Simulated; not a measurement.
# Simulated STM of Ag(110) with every second atom of each close-packed row removed, part 2 of 3

Wanted: filled- and empty-state images of Ag(110) with every second atom of each close-packed row removed.

Plane-wave DFT, PBEsol, built-in PAW (the session's first sound run).

So far, work function, upper face (eV): step 2 (relaxing the slab) 4.31.

## (3) Band densities for the images

This step: plane-wave DFT, PBEsol, built-in PAW; Tersoff-Hamann images.

In the Tersoff-Hamann model the current follows the density of the states between the Fermi level and the bias, at the tip's place. That density is a faint tail, so the mesh is dense, empty bands are added and converged tightly, and narrow windows give the spectrum.

File input.yaml:

```yaml
crystal:
  lattice:
    - [4.09, 0.0, 0.0]
    - [0.0, 5.7841334701, 0.0]
    - [0.0, 0.0, 22.7841334701]
  atoms:
    - { symbol: Ag, position: [0.0, 0.0, 0.3730666348] }
    - { symbol: Ag, position: [0.0, 0.5, 0.3730666348] }
    - { symbol: Ag, position: [0.5, 0.25, 0.4365333174] }
    - { symbol: Ag, position: [0.5, 0.75, 0.4365333174] }
    - { symbol: Ag, position: [0.0, 0.0, 0.4966484664] }
    - { symbol: Ag, position: [0.0, 0.5, 0.5015625602] }
    - { symbol: Ag, position: [0.5, 0.2504658272, 0.5609185213] }
    - { symbol: Ag, position: [0.5, 0.7495341728, 0.5609185213] }
    - { symbol: Ag, position: [0.0, 0.0, 0.6155430606] }
kpoints:
  mp_grid: { grid: [14, 10, 1] }
hamiltonian:
  xc: pbesol
scf:
  occupations: { method: fermi_dirac, width: 0.05 }
  convergence: { dr2_threshold: 1.0e-09 }
  n_extra_bands: 20
efield:
  axis: 3
  dipole_correction: true
  ramp_position: 0.97
  ramp_width: 0.06
output:
  band_densities:
    - { e_range: [-0.3, 0] }
    - { e_range: [-1.0, 0] }
    - { e_range: [-2.0, 0] }
    - { e_range: [0, 0.3] }
    - { e_range: [0, 1.0] }
    - { e_range: [0, 2.0] }
    - { e_range: [-2.0, -1.8] }
    - { e_range: [-1.8, -1.6] }
    - { e_range: [-1.6, -1.4] }
    - { e_range: [-1.4, -1.2] }
    - { e_range: [-1.2, -1.0] }
    - { e_range: [-1.0, -0.8] }
    - { e_range: [-0.8, -0.6] }
    - { e_range: [-0.6, -0.4] }
    - { e_range: [-0.4, -0.2] }
    - { e_range: [-0.2, 0.0] }
    - { e_range: [0.0, 0.2] }
    - { e_range: [0.2, 0.4] }
    - { e_range: [0.4, 0.6] }
    - { e_range: [0.6, 0.8] }
    - { e_range: [0.8, 1.0] }
    - { e_range: [1.0, 1.2] }
    - { e_range: [1.2, 1.4] }
    - { e_range: [1.4, 1.6] }
    - { e_range: [1.6, 1.8] }
    - { e_range: [1.8, 2.0] }
  band_residual_tolerance: 0.0001
  dos: { projected: true, e_range: [-5, 4] }
  write_potential: true
  write_density: true
  volumetric_format: npy
```

Run with:

```
dft run input.yaml --threads 4 --pin off --max-ram 6144MiB --backend cpu --events-out ev --progress --plain --runs-dir out
```

Numbers of over 12 decimals in the logs are rounded to 6 here.

The log of the run:

```text
[...]
Crystal: 9 atoms, lattice volume = 539.007 Å³
Basis set: ecut = 420 eV, 10507 PW (Γ)
Bands: 106, of which v1, the nominal top of the filled ones, is band 86 counted from 1 (85 counted from 0)
Symmetry: 4 space group operations
[...]
k-points: 48 of 140
[...]
SCF iter   1: F=—  HF=-67696.434073 eV  |F-HF|=—  |Δ(HF+E_count)|=         —  Δρ=4.61e-3  dr2=1.17e-1  ethr=1.77e-3  p=0.012 e·Å  D=4.05e-3 V/Å  ΔV_dip=-0.09 eV  dr2_dipole=1.35e-3  V_vac-E_F(+/−)=4.19/4.28 eV  ⟨swp⟩=7.1  Hψ=21212  notcnv=0  defer=260
[...]
SCF iter  10: F=-67696.411139 eV  HF=-67696.411139 eV  |F-HF|=2.47e-10  |Δ(HF+E_count)|=  9.75e-10  Δρ=1.51e-7  dr2=1.14e-10  ethr=1.00e-12  p=0.008 e·Å  D=2.75e-3 V/Å  ΔV_dip=-0.06 eV  dr2_dipole=2.50e-12  V_vac-E_F(+/−)=4.29/4.35 eV  ⟨swp⟩=22.7  Hψ=23852  notcnv=0
SCF 1 converged in 10 iterations: F = -67696.411139 eV  dr2 = 1.14e-10
[...]
SCF converged after 10 iterations
Free energy (F): -67696.411139 eV
[...]
Internal energy: -67696.385800 eV  (E = F + TS)
E sigma→0 (E₀):  -67696.398469 eV
Entropy (-TS):   -0.025339 eV (-2.815 meV/atom)
Fermi energy:    1.805043 eV
Dipole field:    D = 0.002753 V/Å  (p = 0.008202 e·Å, saw-weighted, corrected)
Work function:   Φ+ = 4.2892 eV   Φ− = 4.3519 eV
[...]
--- Band table (eV; the first three rows and the last of 48) ---
  k-point 0: bands = [... 82 lower, -0.7397, 0.6974, 1.7058, 1.7145, 2.8058, 3.1366, 3.2854, 4.5581, ... 16 higher]
  k-point 1: bands = [... 82 lower, -0.7559, 0.6057, 0.8784, 2.0805, 2.7375, 3.2000, 3.8439, 4.6504, ... 16 higher]
  k-point 2: bands = [... 82 lower, -0.7817, -0.1166, 0.7545, 1.3578, 3.1366, 3.7199, 3.9498, 4.9842, ... 16 higher]
  k-point 47: bands = [... 82 lower, 0.3030, 0.3860, 0.4165, 1.7295, 2.0963, 2.3801, 2.6763, 3.9964, ... 16 higher]
--- Band densities, each state counted as filled ---
  window                                       electrons  max residual (eV)  cut levels
  e_range: [-0.3, 0]                            0.771429             3.2e-6           0
  e_range: [-1, 0]                              2.642857             3.2e-6           0
  e_range: [-2, 0]                              4.757143             3.2e-6           0
  e_range: [0, 0.3]                             0.700000             1.7e-5           0
  e_range: [0, 1]                               2.728571             3.5e-5           0
  e_range: [0, 2]                               6.128571             3.5e-5           0
  e_range: [-2, -1.8]                           0.571429             9.3e-7           0
  e_range: [-1.8, -1.6]                         0.271429             1.0e-6           0
  e_range: [-1.6, -1.4]                         0.385714             8.1e-7           0
  e_range: [-1.4, -1.2]                         0.385714             9.2e-7           0
  e_range: [-1.2, -1]                           0.500000             9.2e-7           0
  e_range: [-1, -0.8]                           0.557143             8.3e-7           0
  e_range: [-0.8, -0.6]                         0.485714             8.6e-7           0
  e_range: [-0.6, -0.4]                         0.485714             8.8e-7           0
  e_range: [-0.4, -0.2]                         0.528571             2.6e-6           0
  e_range: [-0.2, 0]                            0.585714             3.2e-6           0
  e_range: [0, 0.2]                             0.628571             1.7e-5           0
  e_range: [0.2, 0.4]                           0.442857             1.8e-5           0
  e_range: [0.4, 0.6]                           0.471429             2.8e-5           0
  e_range: [0.6, 0.8]                           0.614286             1.1e-5           0
  e_range: [0.8, 1]                             0.571429             3.5e-5           0
  e_range: [1, 1.2]                             0.528571             2.7e-5           0
  e_range: [1.2, 1.4]                           0.771429             3.0e-5           0
  e_range: [1.4, 1.6]                           0.671429             1.9e-5           0
  e_range: [1.6, 1.8]                           0.685714             1.7e-5           0
  e_range: [1.8, 2]                             0.742857             1.9e-5           0
```

Run time: 66 s. Hardware: 4 threads of Intel Xeon Platinum 8375C at 2.90GHz (Ice Lake), shared host; peak memory 3.2 GiB.

The column dr2 measures how far the density is from self-consistency, as an energy; F and HF (Harris–Foulkes) agree once it is small.

Numbers from this step:

```yaml
energy_at_zero_smearing: -67696.3985 eV
work_function_upper_face: 4.289 eV
work_function_lower_face: 4.352 eV
dipole_along_the_normal: 0.008202 e·Å
decay_constant_at_minus_0p3_v: 1.142 Å⁻¹
decay_constant_at_minus_1_v: 1.151 Å⁻¹
decay_constant_at_minus_2_v: 1.163 Å⁻¹
decay_constant_at_plus_0p3_v: 1.151 Å⁻¹
decay_constant_at_plus_1_v: 1.130 Å⁻¹
decay_constant_at_plus_2_v: 0.8787 Å⁻¹
step_between_the_vacuum_levels: -0.06273 eV
```

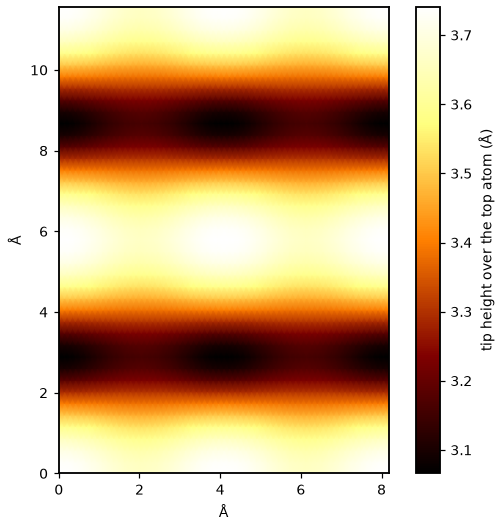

Tip height over the top atom over a1 and a2. Constant current at the density 4.090e-05 e/Å^3, sample bias +1 V. The cell is repeated, with its origin at the lower left corner.

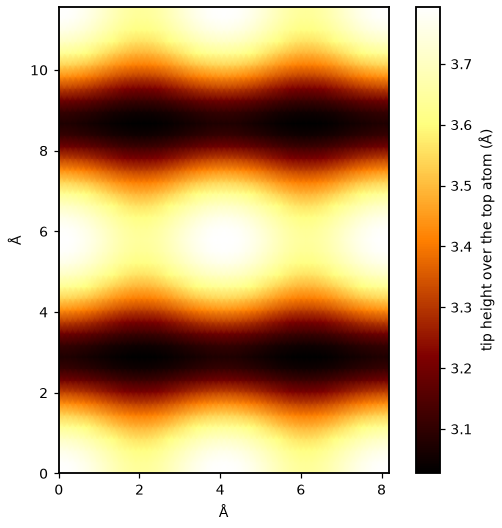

Tip height over the top atom over a1 and a2. Constant current at the density 3.386e-04 e/Å^3, sample bias +2 V. The cell is repeated, with its origin at the lower left corner.

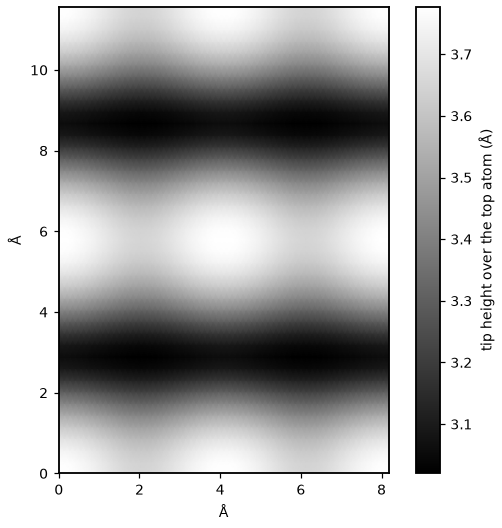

Tip height over the top atom over a1 and a2. Constant current at the density 4.732e-05 e/Å^3, sample bias -1 V. The cell is repeated, with its origin at the lower left corner.

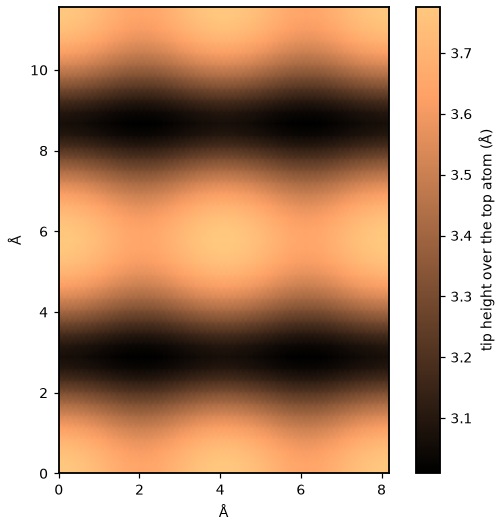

Tip height over the top atom over a1 and a2. Constant current at the density 5.603e-05 e/Å^3, sample bias -2 V. The cell is repeated, with its origin at the lower left corner.

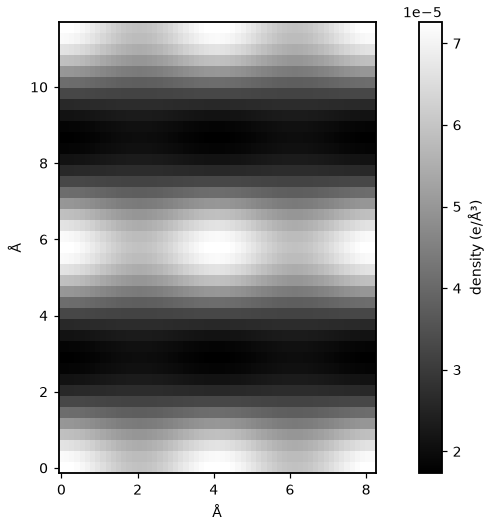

Density over a1 and a2. Constant height 3.5 Å over the top atom, sample bias +1 V. The cell is repeated, with its origin at the lower left corner.

The local density of states 4 A over the top atom by energy, zero at the Fermi level; values in e/(Å³ eV):

| energy (eV) | mean over the cell | over Ag (atom 9) |
| --- | --- | --- |
| -1.90 | 1.0e-6 | 1.8e-6 |
| -1.70 | 5.2e-7 | 9.2e-7 |
| -1.50 | 1.1e-6 | 2.3e-6 |
| -1.30 | 1.7e-6 | 3.3e-6 |
| -1.10 | 8.3e-6 | 1.6e-5 |
| -0.90 | 1.7e-5 | 3.1e-5 |
| -0.70 | 9.8e-6 | 1.7e-5 |
| -0.50 | 1.3e-5 | 2.4e-5 |
| -0.30 | 1.9e-5 | 3.5e-5 |
| -0.10 | 1.7e-5 | 3.1e-5 |
| 0.10 | 1.7e-5 | 3.3e-5 |
| 0.30 | 8.3e-6 | 1.4e-5 |
| 0.50 | 1.0e-5 | 1.4e-5 |
| 0.70 | 1.7e-5 | 2.6e-5 |
| 0.90 | 1.4e-5 | 2.4e-5 |
| 1.10 | 2.1e-5 | 3.9e-5 |
| 1.30 | 9.0e-5 | 1.6e-4 |
| 1.50 | 1.9e-4 | 3.0e-4 |
| 1.70 | 1.4e-4 | 2.3e-4 |
| 1.90 | 2.0e-4 | 3.0e-4 |

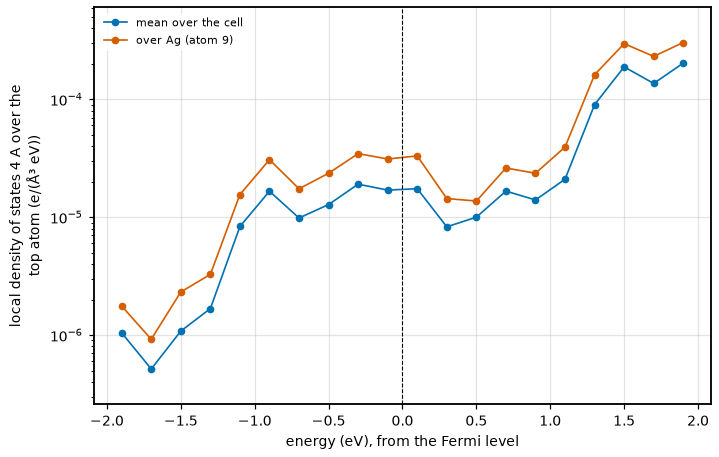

Local density of states 4 A over the top atom, plotted against energy.

States from -2 to 0 eV. Planar mean of the window's density against height over the top atom:

| height over the top atom (Å) | planar mean of the window's density (e/Å³) |
| --- | --- |
| 1.50 | 0.00440 |
| 1.75 | 0.00269 |
| 2.00 | 0.00159 |
| 2.25 | 9.3e-4 |
| 2.50 | 5.4e-4 |
| 2.75 | 3.1e-4 |
| 3.00 | 1.8e-4 |
| 3.25 | 9.9e-5 |
| 3.50 | 5.6e-5 |
| 3.75 | 3.1e-5 |
| 4.00 | 1.8e-5 |
| 4.25 | 9.8e-6 |
| 4.50 | 5.4e-6 |
| 4.75 | 3.0e-6 |
| 5.00 | 1.7e-6 |
| 5.25 | 9.3e-7 |
| 5.50 | 5.1e-7 |
| 5.75 | 2.8e-7 |
| 6.00 | 1.6e-7 |
| 6.25 | 8.7e-8 |
| 6.50 | 4.8e-8 |
| 6.75 | 2.7e-8 |
| 7.00 | 1.5e-8 |

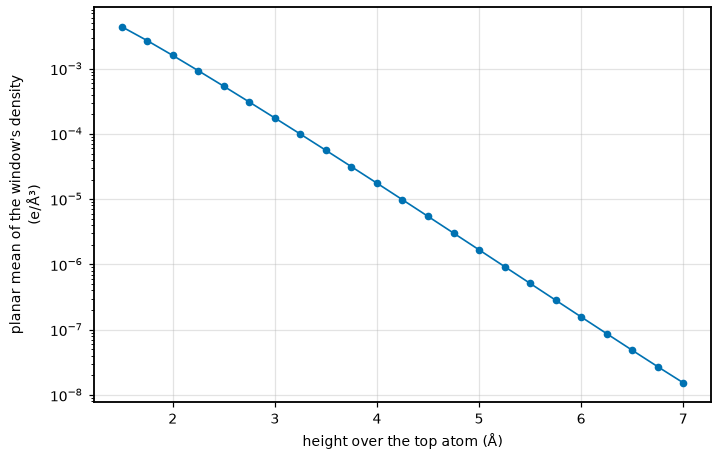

Planar mean of the window's density, plotted against height over the top atom.

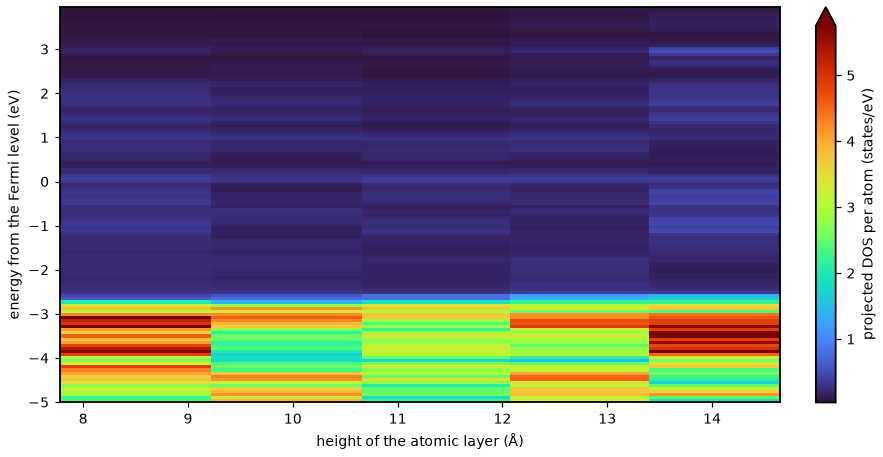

Projected DOS per atom over height of the atomic layer and energy from the Fermi level. Layers: Ag2 Ag2 Ag2 Ag2 Ag from below.

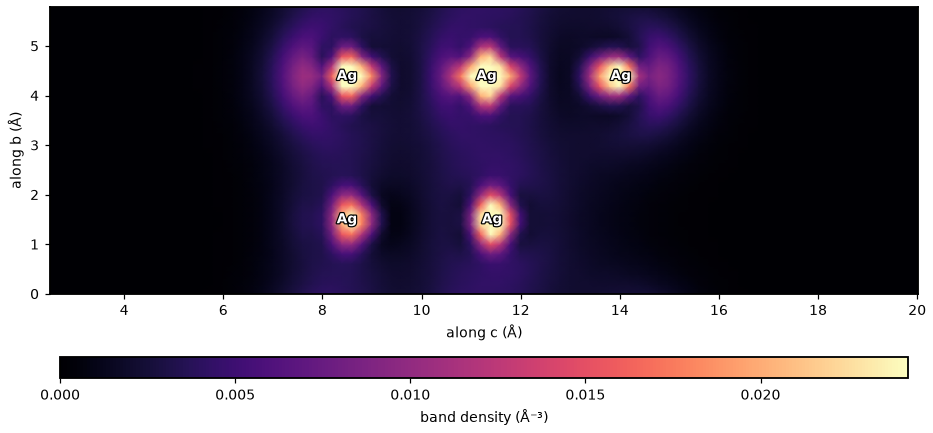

Band density in the cb plane at fractional x = 0.000, with atoms of Ag within 0.2 Å of it. The map starts off the cell's origin, so that atoms lie inside it. The far vacuum is left out of the map.

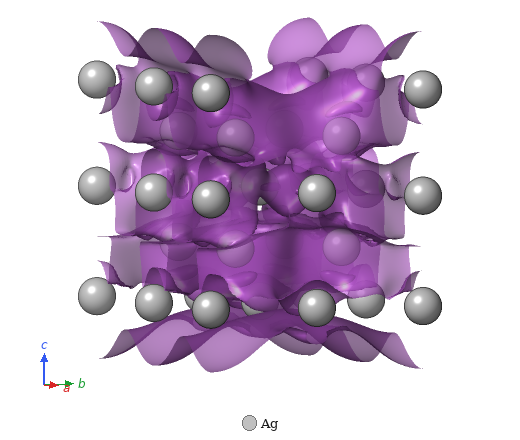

Surface of band density = 0.0033 Å⁻³, which holds about 70 % of the integral of its size. 2×1×1 cells are drawn.

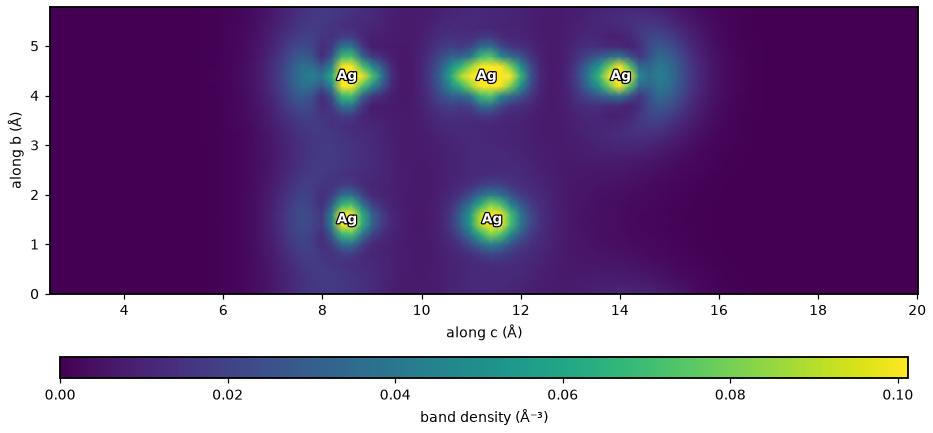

Band density in the cb plane at fractional x = 0.000, with atoms of Ag within 0.2 Å of it. The map starts off the cell's origin, so that atoms lie inside it. The far vacuum is left out of the map.

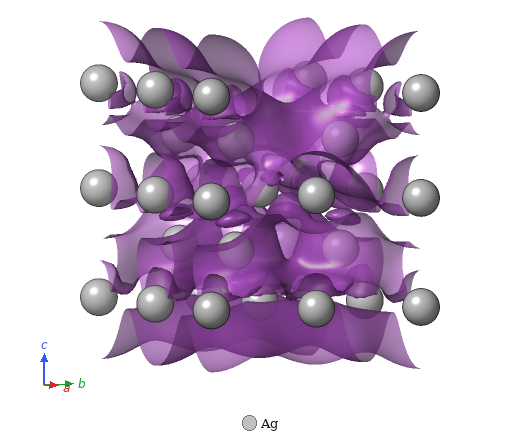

Surface of band density = 0.011 Å⁻³, which holds about 70 % of the integral of its size. 2×1×1 cells are drawn.

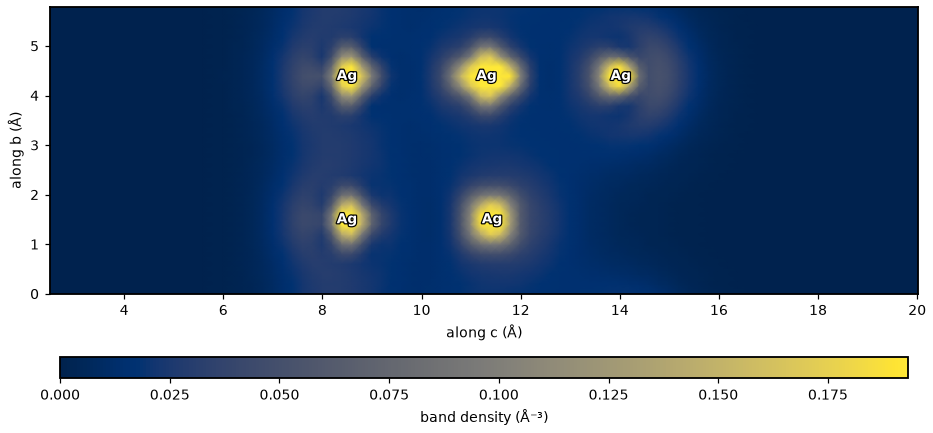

Band density in the cb plane at fractional x = 0.000, with atoms of Ag within 0.2 Å of it. The map starts off the cell's origin, so that atoms lie inside it. The far vacuum is left out of the map.

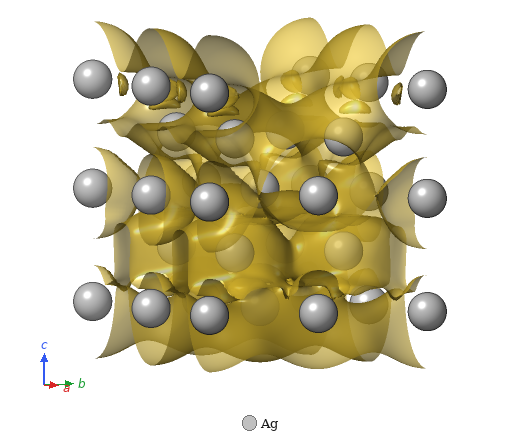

Surface of band density = 0.02 Å⁻³, which holds about 70 % of the integral of its size. 2×1×1 cells are drawn.

By hand: a state at energy E under a flat barrier decays with κ = 0.512 √(barrier in eV) Å⁻¹. For the window at +0.3 V the mean barrier is 4.29 − (+0.15) = 4.14 eV, so κ = 1.04 Å⁻¹ for states at the zone centre; the fit gives 1.15 Å⁻¹. It is larger, as for states with momentum along the surface, which decay faster.

Over the biases and setpoints the corrugation runs from 0.68 to 0.82 Å.

(Continued in part 3 of 3.)

[Logs are printed without paths, hosts, clocks, repeated set-up lines and the standing remarks that a program may print on its own settings, such as how far it seeks lower states.]

[Hosts, paths, dates, database ids (printed as entryN), source tags and the programs' standing remarks are cut or masked in the printed files.]
